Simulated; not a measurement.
## Simulated STM of Cu(100)-c(2x2)-Au surface alloy

Aim: Tersoff-Hamann images and vacuum spectra of Cu(100)-c(2x2)-Au surface alloy.

Program: an electronic-structure code. Level of theory: plane-wave DFT, LDA, built-in PAW, in the first sound run; inputs show where later runs differ. Results are calculated unless marked as measured.

## 1. The starting structure

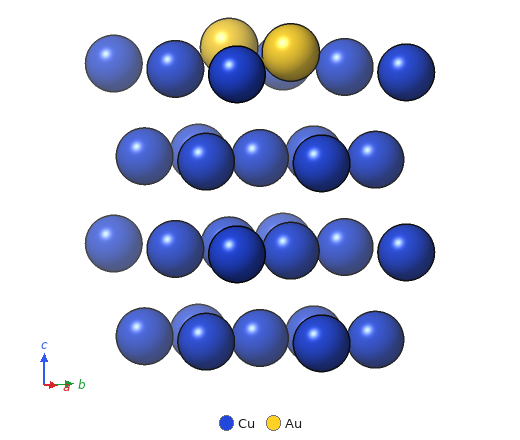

The starting structure, seen from the side, with the c axis up (copper blue, gold yellow). 2×1×1 cells are drawn. Some periodic images of atoms are drawn too.

The cell holds 8 atoms: 7 Cu and 1 Au. Cell: a = 3.610 Å, b = 3.610 Å, c = 22.779 Å, α = 90.0°, β = 90.0°, γ = 90.0°. Vacuum lies along c.

## 2. Relaxing the slab

The structure is relaxed first, because levels and dipoles at a surface follow the positions of the outer atoms.

File input.yaml:

```yaml
crystal:
  lattice:
    - [3.61, 0.0, 0.0]
    - [0.0, 3.61, 0.0]
    - [0.0, 0.0, 22.779]
  atoms:
    - { symbol: Cu, position: [0.0, 0.5, 0.373150709] }
    - { symbol: Cu, position: [0.5, 0.0, 0.373150709] }
    - { symbol: Cu, position: [0.0, 0.0, 0.4523903595] }
    - { symbol: Cu, position: [0.5, 0.5, 0.4523903595] }
    - { symbol: Cu, position: [0.0, 0.5, 0.5316300101] }
    - { symbol: Cu, position: [0.5, 0.0, 0.5316300101] }
    - { symbol: Cu, position: [0.0, 0.0, 0.6108696607] }
    - { symbol: Au, position: [0.5, 0.5, 0.626849291] }
kpoints:
  mp_grid: { grid: [8, 8, 1] }
hamiltonian:
  xc: lda
scf:
  occupations: { method: fermi_dirac, width: 0.1 }
  convergence: { dr2_threshold: 1.0e-08 }
efield:
  axis: 3
  dipole_correction: true
  ramp_position: 0.97
  ramp_width: 0.06
relax:
  f_tol: 0.015
  max_steps: 90
  constraints: [{ sites: [0, 1, 2, 3] }]
output:
  write_potential: true
  write_density: true
  volumetric_format: npy
```

Command:

```console
$ dft run input.yaml --threads 4 --pin off --max-ram 6144MiB --backend cpu --events-out ev --progress --plain --runs-dir out
```

Numbers of over 12 decimals in the logs are rounded to 6 here.

Log:

```text
Engine: dft, aarch64-unknown-linux-gnu
Pseudopotentials: kind: paw
Pseudopotential: Cu, paw, valence charge 19, recommended cutoff 420 eV (normal), Cu.paw
Pseudopotential: Au, paw, valence charge 19, recommended cutoff 420 eV (normal), Au.paw
Functional definition: SPW92
  exchange = slater_x
  correlation = pw_c
Crystal: 8 atoms, lattice volume = 296.858 Å³
Basis set: ecut = 420 eV, 5781 PW (Γ)
Bands: 92, of which v1, the nominal top of the filled ones, is band 76 counted from 1 (75 counted from 0)
Symmetry: 8 space group operations
Space group: P4mm (ITA 99), of the structure as read, at distance tolerance 6.7e-5 Å
k-points: 15 of 64
Non-local potential: Cu, projectors of the file, l = 0: 3, l = 1: 2, l = 2: 3, l = 3: 1
Non-local potential: Au, projectors of the file, l = 0: 3, l = 1: 2, l = 2: 2, l = 3: 1
PAW form: soft (Blöchl's): semilocal exchange-correlation on the pseudo side does not see the compensation charge
PAW frozen core: Cu, regenerated for the run's functional, and the local potential with it (the file was generated under x = pbe(κ = 0.804, μ = 0.219515), c = pbe(β = 0.066725))
PAW frozen core: Au, regenerated for the run's functional, and the local potential with it (the file was generated under x = pbe(κ = 0.804, μ = 0.219515), c = pbe(β = 0.066725))
PAW one-centre angular grid: Cu, 590 points (default); XC on 64 Gauss nodes
PAW one-centre angular grid: Au, 590 points (default); XC on 64 Gauss nodes
Initial density: superposition of atomic densities (neutral atoms: chi_scale 0, normalization atom), corrected by the library's trained network
Initial wavefunctions: pseudopotential atomic-orbital guess
Functional: x = slater, c = lda
SCF iter   1: F=—  HF=-58751.929224 eV  |F-HF|=—  |Δ(HF+E_count)|=         —  Δρ=1.26e-2  dr2=2.84e-1  ethr=1.77e-3  p=-0.022 e·Å  D=-1.37e-2 V/Å  ΔV_dip=0.31 eV  dr2_dipole=6.84e-3  V_vac-E_F(+/−)=5.11/4.80 eV  ⟨swp⟩=8.3  Hψ=5905  notcnv=0  defer=34
efield: sawtooth ramp at fractional position 0.9700 (set: `efield.ramp_position`, or a place that a band, a saddle search or an elastic batch's reference lends), width 0.0600; the density the first Hamiltonian is built on has a dipole p = -0.022 e·Å; the dipole correction subtracts the counter field D = -1.37e-2 V/Å, which shifts the + side's vacuum level by +0.31 eV against the − side's; the planar-averaged density in the ramp window peaks in size at 3.8e-5 e/Å³
preconditioner: auto → LDOS  [metal: Δε(μ)=0.064 eV  Ē_g=8.298 eV  σ=0.100 eV  W_gap=0.16  n_scr=68 (ndim 8)  ℏωp=20.2 eV  f_vac=0.615  D(μ)=2.95/eV (n_scr^D=8)  β→1.0]
SCF iter   2: F=—  HF=-58752.348943 eV  |F-HF|=—  |Δ(HF+E_count)|=   4.20e-1  Δρ=3.30e-2  dr2=1.76e0  ethr=1.87e-4  p=-0.028 e·Å  D=-1.69e-2 V/Å  ΔV_dip=0.39 eV  dr2_dipole=5.59e-6  V_vac-E_F(+/−)=5.47/5.08 eV  ⟨swp⟩=3.1  Hψ=3490  notcnv=0  defer=84  recentre
SCF iter   3: F=—  HF=-58751.886613 eV  |F-HF|=—  |Δ(HF+E_count)|=   4.62e-1  Δρ=3.59e-3  dr2=2.20e-2  ethr=1.87e-4  p=-0.029 e·Å  D=-1.77e-2 V/Å  ΔV_dip=0.40 eV  dr2_dipole=4.70e-4  V_vac-E_F(+/−)=5.29/4.88 eV  ⟨swp⟩=2.7  Hψ=2963  notcnv=0  defer=80
SCF iter   4: F=—  HF=-58751.882306 eV  |F-HF|=—  |Δ(HF+E_count)|=   4.31e-3  Δρ=6.92e-4  dr2=1.70e-3  ethr=1.45e-5  p=-0.030 e·Å  D=-1.84e-2 V/Å  ΔV_dip=0.42 eV  dr2_dipole=8.69e-5  V_vac-E_F(+/−)=5.32/4.90 eV  ⟨swp⟩=2.6  Hψ=2191  notcnv=0  defer=80
SCF iter   5: F=—  HF=-58751.882180 eV  |F-HF|=—  |Δ(HF+E_count)|=   1.25e-4  Δρ=4.07e-4  dr2=5.21e-4  ethr=1.12e-6  p=-0.031 e·Å  D=-1.91e-2 V/Å  ΔV_dip=0.43 eV  dr2_dipole=3.44e-5  V_vac-E_F(+/−)=5.34/4.91 eV  ⟨swp⟩=2.1  Hψ=2383  notcnv=0  defer=80
SCF iter   6: F=—  HF=-58751.882151 eV  |F-HF|=—  |Δ(HF+E_count)|=   2.93e-5  Δρ=1.34e-4  dr2=5.69e-5  ethr=3.43e-7  p=-0.031 e·Å  D=-1.92e-2 V/Å  ΔV_dip=0.44 eV  dr2_dipole=2.48e-6  V_vac-E_F(+/−)=5.35/4.91 eV  ⟨swp⟩=2.0  Hψ=2016  notcnv=0  defer=80
SCF iter   7: F=—  HF=-58751.882180 eV  |F-HF|=—  |Δ(HF+E_count)|=   2.93e-5  Δρ=9.68e-5  dr2=1.93e-5  ethr=3.74e-8  p=-0.031 e·Å  D=-1.92e-2 V/Å  ΔV_dip=0.44 eV  dr2_dipole=7.24e-7  V_vac-E_F(+/−)=5.35/4.91 eV  ⟨swp⟩=2.4  Hψ=2176  notcnv=0  defer=80
SCF iter   8: F=—  HF=-58751.882172 eV  |F-HF|=—  |Δ(HF+E_count)|=   8.41e-6  Δρ=3.07e-5  dr2=1.93e-6  ethr=1.27e-8  p=-0.031 e·Å  D=-1.91e-2 V/Å  ΔV_dip=0.44 eV  dr2_dipole=1.12e-8  V_vac-E_F(+/−)=5.35/4.91 eV  ⟨swp⟩=2.1  Hψ=1936  notcnv=0  defer=80
SCF iter   9: F=—  HF=-58751.881781 eV  |F-HF|=—  |Δ(HF+E_count)|=   3.91e-4  Δρ=9.12e-6  dr2=2.03e-7  ethr=1.27e-9  p=-0.031 e·Å  D=-1.91e-2 V/Å  ΔV_dip=0.44 eV  dr2_dipole=1.21e-10  V_vac-E_F(+/−)=5.35/4.91 eV  ⟨swp⟩=2.7  Hψ=2455  notcnv=0  defer=81
SCF iter  10: F=—  HF=-58751.881782 eV  |F-HF|=—  |Δ(HF+E_count)|=   9.71e-7  Δρ=5.24e-6  dr2=5.97e-8  ethr=1.34e-10  p=-0.031 e·Å  D=-1.91e-2 V/Å  ΔV_dip=0.44 eV  dr2_dipole=2.13e-9  V_vac-E_F(+/−)=5.35/4.91 eV  ⟨swp⟩=2.0  Hψ=1901  notcnv=0  defer=81
SCF iter  11: F=—  HF=-58751.881782 eV  |F-HF|=—  |Δ(HF+E_count)|=   2.50e-7  Δρ=1.83e-6  dr2=1.44e-8  ethr=3.93e-11  p=-0.031 e·Å  D=-1.91e-2 V/Å  ΔV_dip=0.44 eV  dr2_dipole=2.21e-9  V_vac-E_F(+/−)=5.35/4.92 eV  ⟨swp⟩=2.1  Hψ=1900  notcnv=0  defer=81
SCF iter  12: F=-58751.881782 eV  HF=-58751.881782 eV  |F-HF|=2.34e-9  |Δ(HF+E_count)|=   2.22e-8  Δρ=1.21e-6  dr2=5.32e-9  ethr=6.58e-12  p=-0.031 e·Å  D=-1.91e-2 V/Å  ΔV_dip=0.44 eV  dr2_dipole=1.06e-9  V_vac-E_F(+/−)=5.35/4.92 eV  ⟨swp⟩=9.0  Hψ=8724  notcnv=0
SCF 1 converged in 12 iterations: F = -58751.881782 eV  dr2 = 5.32e-9
  greatest PAW one-centre occupation: 1.002 electrons in one spin orbital (limit 2), on the Au atom at site 7 (counted from 0), in its partial waves of l = 0
relax step   1: F+E_penalty+E_count = -58751.88178202 eV  Δ(F+E_penalty+E_count) = +0.000e0 eV  max|allowed force component| = 1.123e0 eV/Å  Δτ_max = 0.0000 Å  (12 SCF iters, accepted)
Initial density: handed on by an earlier stage of this run
Initial wavefunctions: those handed on with the density
iter 1 solved again at ethr=9.37e-5 eV; its pass at ethr=3.10e-3 eV (dr2=1.42e-1 eV) is discarded
SCF iter   1: F=—  HF=-58752.100977 eV  |F-HF|=—  |Δ(HF+E_count)|=         —  Δρ=6.94e-3  dr2=1.35e-1  ethr=9.37e-5  p=-0.031 e·Å  D=-1.91e-2 V/Å  ΔV_dip=0.44 eV  dr2_dipole=5.19e-3  V_vac-E_F(+/−)=5.34/4.90 eV  ⟨swp⟩=2.0  Hψ=5394  notcnv=0  defer=74
[...]
SCF 3 converged in 11 iterations: F = -58752.119956 eV  dr2 = 8.96e-9
relax step   3: F+E_penalty+E_count = -58752.11995588 eV  Δ(F+E_penalty+E_count) = -5.885e-2 eV  max|allowed force component| = 2.708e-1 eV/Å  Δτ_max = 0.1949 Å  (11 SCF iters, accepted)
SCF iter   1: F=—  HF=-58752.135956 eV  |F-HF|=—  |Δ(HF+E_count)|=         —  Δρ=2.80e-3  dr2=1.14e-2  ethr=7.17e-5  p=-0.023 e·Å  D=-1.40e-2 V/Å  ΔV_dip=0.32 eV  dr2_dipole=2.08e-6  V_vac-E_F(+/−)=5.25/4.93 eV  ⟨swp⟩=4.7  Hψ=3436  notcnv=0  defer=90
efield: sawtooth ramp at fractional position 0.9700 (set: `efield.ramp_position`, or a place that a band, a saddle search or an elastic batch's reference lends), width 0.0600; the density the first Hamiltonian is built on has a dipole p = -0.023 e·Å; the dipole correction subtracts the counter field D = -1.40e-2 V/Å, which shifts the + side's vacuum level by +0.32 eV against the − side's; the planar-averaged density in the ramp window peaks in size at 1.1e-5 e/Å³
preconditioner: auto → LDOS  [metal: Δε(μ)=0.129 eV  Ē_g=8.697 eV  σ=0.100 eV  W_gap=0.29  n_scr=68 (ndim 8)  ℏωp=20.2 eV  f_vac=0.628  D(μ)=2.87/eV (n_scr^D=8)  β→1.0]
SCF iter   2: F=—  HF=-58752.132252 eV  |F-HF|=—  |Δ(HF+E_count)|=   3.70e-3  Δρ=2.14e-3  dr2=9.46e-3  ethr=7.52e-6  p=-0.025 e·Å  D=-1.52e-2 V/Å  ΔV_dip=0.35 eV  dr2_dipole=2.60e-4  V_vac-E_F(+/−)=5.28/4.93 eV  ⟨swp⟩=2.3  Hψ=2809  notcnv=0  defer=90
SCF iter   3: F=—  HF=-58752.131969 eV  |F-HF|=—  |Δ(HF+E_count)|=   2.83e-4  Δρ=2.13e-3  dr2=8.19e-3  ethr=6.22e-6  p=-0.024 e·Å  D=-1.43e-2 V/Å  ΔV_dip=0.33 eV  dr2_dipole=1.28e-4  V_vac-E_F(+/−)=5.25/4.93 eV  ⟨swp⟩=2.0  Hψ=2472  notcnv=0  defer=90
SCF iter   4: F=—  HF=-58752.130561 eV  |F-HF|=—  |Δ(HF+E_count)|=   1.41e-3  Δρ=7.82e-4  dr2=1.11e-3  ethr=5.39e-6  p=-0.024 e·Å  D=-1.44e-2 V/Å  ΔV_dip=0.33 eV  dr2_dipole=1.00e-5  V_vac-E_F(+/−)=5.26/4.93 eV  ⟨swp⟩=2.0  Hψ=1833  notcnv=0  defer=90
SCF iter   5: F=—  HF=-58752.130358 eV  |F-HF|=—  |Δ(HF+E_count)|=   2.03e-4  Δρ=3.37e-4  dr2=1.88e-4  ethr=7.27e-7  p=-0.024 e·Å  D=-1.45e-2 V/Å  ΔV_dip=0.33 eV  dr2_dipole=4.17e-7  V_vac-E_F(+/−)=5.26/4.93 eV  ⟨swp⟩=2.0  Hψ=2017  notcnv=0  defer=90
SCF iter   6: F=—  HF=-58752.130287 eV  |F-HF|=—  |Δ(HF+E_count)|=   7.15e-5  Δρ=7.76e-5  dr2=1.05e-5  ethr=1.24e-7  p=-0.024 e·Å  D=-1.45e-2 V/Å  ΔV_dip=0.33 eV  dr2_dipole=5.83e-8  V_vac-E_F(+/−)=5.26/4.93 eV  ⟨swp⟩=2.0  Hψ=2039  notcnv=0  defer=90
SCF iter   7: F=—  HF=-58752.129914 eV  |F-HF|=—  |Δ(HF+E_count)|=   3.73e-4  Δρ=1.84e-5  dr2=8.41e-7  ethr=6.92e-9  p=-0.024 e·Å  D=-1.46e-2 V/Å  ΔV_dip=0.33 eV  dr2_dipole=8.56e-8  V_vac-E_F(+/−)=5.26/4.93 eV  ⟨swp⟩=2.6  Hψ=2530  notcnv=0  defer=90
SCF iter   8: F=—  HF=-58752.129915 eV  |F-HF|=—  |Δ(HF+E_count)|=   8.88e-7  Δρ=1.29e-5  dr2=4.03e-7  ethr=5.53e-10  p=-0.024 e·Å  D=-1.46e-2 V/Å  ΔV_dip=0.33 eV  dr2_dipole=2.94e-8  V_vac-E_F(+/−)=5.26/4.93 eV  ⟨swp⟩=2.2  Hψ=2084  notcnv=0  defer=90
SCF iter   9: F=—  HF=-58752.129915 eV  |F-HF|=—  |Δ(HF+E_count)|=   1.74e-7  Δρ=3.14e-6  dr2=4.95e-8  ethr=2.65e-10  p=-0.024 e·Å  D=-1.46e-2 V/Å  ΔV_dip=0.33 eV  dr2_dipole=7.70e-9  V_vac-E_F(+/−)=5.26/4.93 eV  ⟨swp⟩=2.0  Hψ=1819  notcnv=0  defer=90
SCF iter  10: F=—  HF=-58752.129915 eV  |F-HF|=—  |Δ(HF+E_count)|=   2.95e-8  Δρ=2.30e-6  dr2=1.25e-8  ethr=3.26e-11  p=-0.024 e·Å  D=-1.46e-2 V/Å  ΔV_dip=0.33 eV  dr2_dipole=1.07e-9  V_vac-E_F(+/−)=5.26/4.93 eV  ⟨swp⟩=2.0  Hψ=1936  notcnv=0  defer=90
SCF iter  11: F=-58752.129915 eV  HF=-58752.129915 eV  |F-HF|=9.35e-9  |Δ(HF+E_count)|=   7.37e-9  Δρ=5.95e-7  dr2=7.70e-10  ethr=6.58e-12  p=-0.024 e·Å  D=-1.46e-2 V/Å  ΔV_dip=0.33 eV  dr2_dipole=2.88e-11  V_vac-E_F(+/−)=5.26/4.93 eV  ⟨swp⟩=9.3  Hψ=9020  notcnv=0
SCF 4 converged in 11 iterations: F = -58752.129915 eV  dr2 = 7.70e-10
relax step   4: F+E_penalty+E_count = -58752.12991545 eV  Δ(F+E_penalty+E_count) = -9.960e-3 eV  max|allowed force component| = 1.451e-2 eV/Å  Δτ_max = 0.0332 Å  (11 SCF iters, accepted)
NSCF: frozen V_eff on 15 k-points
the search or the solves at the SCF's close may have found levels that the self-consistency loop had missed (the run counts none). By its estimate they hold under 1e-12 electrons; where the run keeps them, the occupations were computed again with them
the band table was solved once a step of the walk had ended and its energy, with any forces and stress, was formed, with the checks that follow a solve (7230 applications of the Hamiltonian). They found nothing against the state; the energy, forces and stress were not computed again (output.eigenvalues in the input reference)
WARN: The output density's exchange-correlation potential varies sharply where the density is thin. Do not read a vacuum level from v_tot or v_xc, or from such a field of the output density. On a cell that repeats whose density bears no net charge and no dipole along the vacuum's axis use v_es (v_loc + v_h of the components); under efield.dipole_correction with no amplitude use v_es + v_field, which holds any externa [...]
SCF converged after 11 iterations
Free energy (F): -58752.129915 eV
Harris-Foulkes:  -58752.129915 eV  (|F-HF|=9.35e-9)
Internal energy: -58752.036730 eV  (E = F + TS)
E sigma→0 (E₀):  -58752.083323 eV
Entropy (-TS):   -0.093185 eV (-11.648 meV/atom)
Fermi energy:    2.361232 eV
Dipole field:    D = -0.014597 V/Å  (p = -0.023948 e·Å, saw-weighted, corrected)
Work function:   Φ+ = 5.2615 eV   Φ− = 4.9290 eV
Levels:          The Fermi level and band energies are counted from a zero that moves with the ramp; work functions are not
--- Per-component energies (eV) ---
  E_band       = -4945.942541
  E_kinetic    = 2710.462944
  E_local      = -325006.099517  (includes V_loc(G=0)·N_el)
  E_nonlocal   = 2851.187303
  E_hartree    = 159564.544438
  E_xc         = -847.450503
  E_vxc        = -1080.030019  (∫ρ·V_xc dr)
  E_paw        = -20586.068421  (= ΣΔE_a)
  E_vpaw       = -3550.044538  (= ΣTr[D̂ρ^β])
  E_aug_tail   = 0.002724  (compensation charges beyond the density's cutoff)
  E_efield     = 0.000175  (sawtooth field / dipole correction)
  E_vefield    = -0.514080  (∫n·V_field dr)
  E_ewald      = 122557.713788
  E_core_change = 3.670338  (= ΣΔE_core)
  E_smearing   = -0.093185  (= −TS)
  E_closure    = 0.000000  (closes the sum)
  Σ components = -58752.129915   (vs F -58752.129915, Δ=0.00e0)
--- Forces (eV/Å), atoms counted from 1 ---
  atom   1  Cu     0.00000000     0.00000000     0.67417870
  atom   2  Cu     0.00000000     0.00000000     0.67417870
  atom   3  Cu     0.00000000     0.00000000    -0.62242011
  atom   4  Cu     0.00000000     0.00000000    -0.70006413
  atom   5  Cu    -0.00000000     0.00000000    -0.01450943
  atom   6  Cu     0.00000000     0.00000000    -0.01450943
  atom   7  Cu     0.00000000     0.00000000    -0.00327653
  atom   8  Au     0.00000000     0.00000000     0.00634603
  max |Σ_I F_I| component: 7.62e-5 eV/Å
--- Band table (eV; the first three rows and the last of 15) ---
  k-point 0: bands = [... 72 lower, 0.8947, 1.2712, 1.4809, 1.8233, 3.5798, 4.7323, 4.7323, 7.1356, ... 12 higher]
  k-point 1: bands = [... 72 lower, 0.8701, 1.1352, 1.2462, 2.1986, 3.6550, 3.9968, 5.1721, 5.7896, ... 12 higher]
  k-point 2: bands = [... 72 lower, 0.8644, 0.9529, 1.0766, 1.9568, 3.0166, 3.7389, 4.9617, 5.9124, ... 12 higher]
  k-point 14: bands = [... 72 lower, 1.9915, 1.9915, 2.0673, 2.2397, 2.2609, 2.2609, 2.3052, 2.3084, ... 12 higher]
--- Relaxed structure (4 steps of the walk, 4 accepted, 0 SCFs on fresh bases) ---
  F+E_penalty+E_count = -58752.12991545 eV   max|allowed force component| = 1.451e-2 eV/Å
  atoms:
    - { symbol: Cu, position: [0.0, 0.5, 0.373151] }
    - { symbol: Cu, position: [0.5, 0.0, 0.373151] }
    - { symbol: Cu, position: [0.0, 0.0, 0.4523903595] }
    - { symbol: Cu, position: [0.5, 0.5, 0.4523903595] }
    - { symbol: Cu, position: [0, 0.5, 0.527035] }
    - { symbol: Cu, position: [0.5, 0.0, 0.527035] }
    - { symbol: Cu, position: [0, 0.0, 0.603585] }
    - { symbol: Au, position: [0.5, 0.5, 0.609836] }
```

The job ended after 42 s (4 threads of Arm Neoverse V2, shared host; peak memory 1 GiB).

The steps of the relaxation:

```csv
step,energy less that of the first step (eV),largest force component (eV/Å)
1,0.0000,1.1228
2,-0.1793,0.5850
3,-0.2382,0.2708
4,-0.2481,0.0145
```

The run keeps the 8 symmetry operations that it works with, so distortions that break them were not tested.

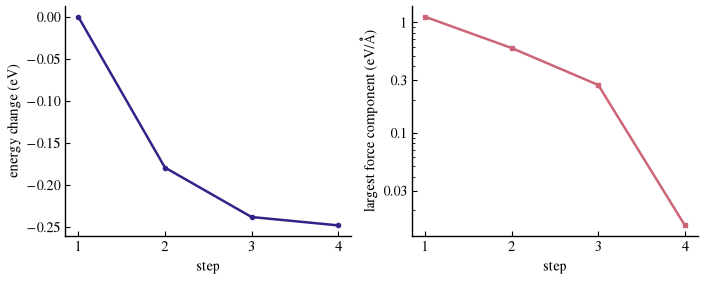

Energy and largest force along the relaxation.

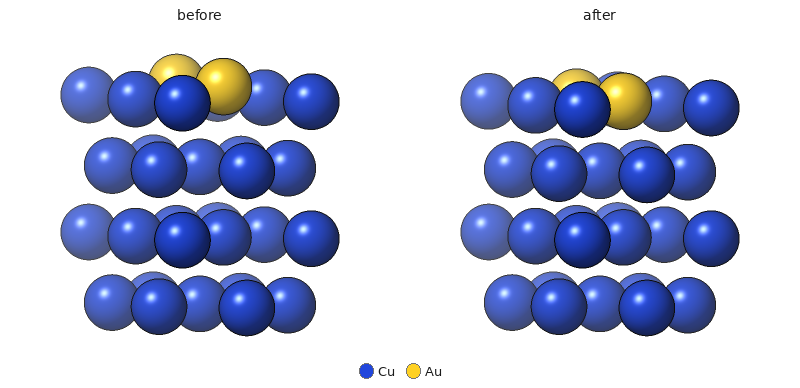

The structure before and after the relaxation, drawn at the same scale.

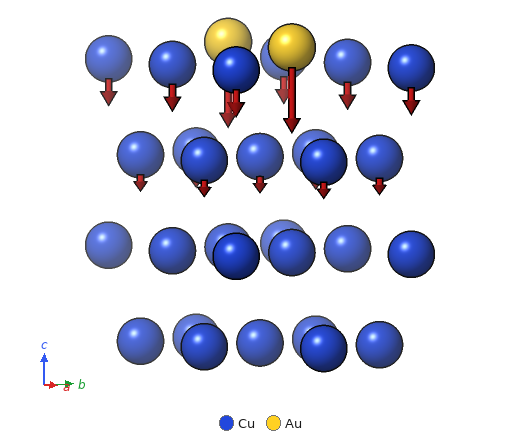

Displacements in the relaxation, exaggerated; the longest in the cell stands for 0.39 Å. 2×1×1 cells are drawn. Some periodic images of atoms are drawn too.

The atoms that moved most (Å):

```csv
atom,dx,dy,dz,length
Au8,0.000,0.000,-0.388,0.388
Cu7,0.000,0.000,-0.166,0.166
Cu5,0.000,0.000,-0.105,0.105
Cu6,0.000,0.000,-0.105,0.105
```

Numbers from this step:

| Property | Result |
| --- | --- |
| energy at zero smearing | -58752.0833 eV |
| work function, upper face | 5.262 eV |
| work function, lower face | 4.929 eV |
| dipole along the normal | -0.02395 e·Å |
| step between the vacuum levels | 0.3325 eV |

The relaxation took 4 steps and lowered the energy by 0.25 eV; the largest force on the free atoms ends at 0.015 eV/Å.

The work function of the upper face is 5.26 eV.

(Part 1 of 3 ends here.)

[Logs are printed without paths, hosts, clocks, repeated set-up lines and the standing remarks that a program may print on its own settings, such as how far it seeks lower states.]

[Hosts, paths, dates, database ids (printed as entryN), source tags and the programs' standing remarks are cut or masked in the printed files.]
